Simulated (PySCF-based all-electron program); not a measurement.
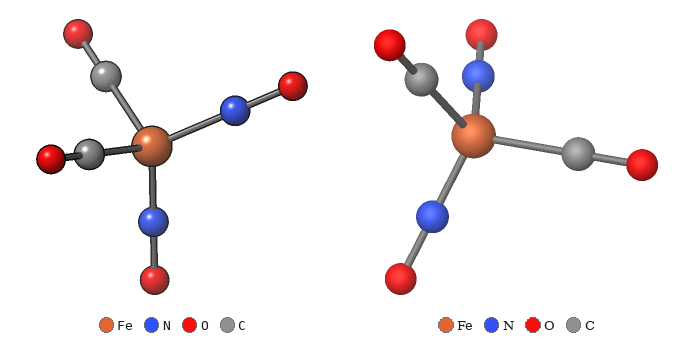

Simulated data, not a measurement (program: PySCF-based all-electron program).

Two views of one molecule.

The species is neutral and a spin singlet. Geometry: a fixed input geometry, not necessarily a minimum.

What is the molecular formula?

C2FeN2O4, 9 atoms: 2 carbon, 1 iron, 2 nitrogen and 4 oxygen.

Count the bonded pairs by element.

2 Fe–N, 2 C–Fe, 2 N–O, 2 C–O. Sticks follow a distance rule.
